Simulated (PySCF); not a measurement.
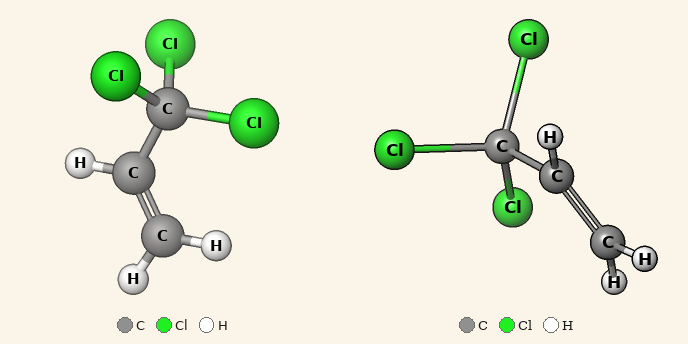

Figure made from data computed with PySCF.

Both panels show the same species.

### What is the molecular formula?

C3H3Cl3, 9 atoms: 3 carbon, 3 hydrogen and 3 chlorine.

### Does it have rings?

It has no ring.

The PBE0-D3(BJ)/def2-SVP geometry optimisation behind this (9 atoms in its input) took 38 s of wall time on one thread of Arm Neoverse V1, with a peak memory of 0.45 GiB. The host was shared, so the time is rough.
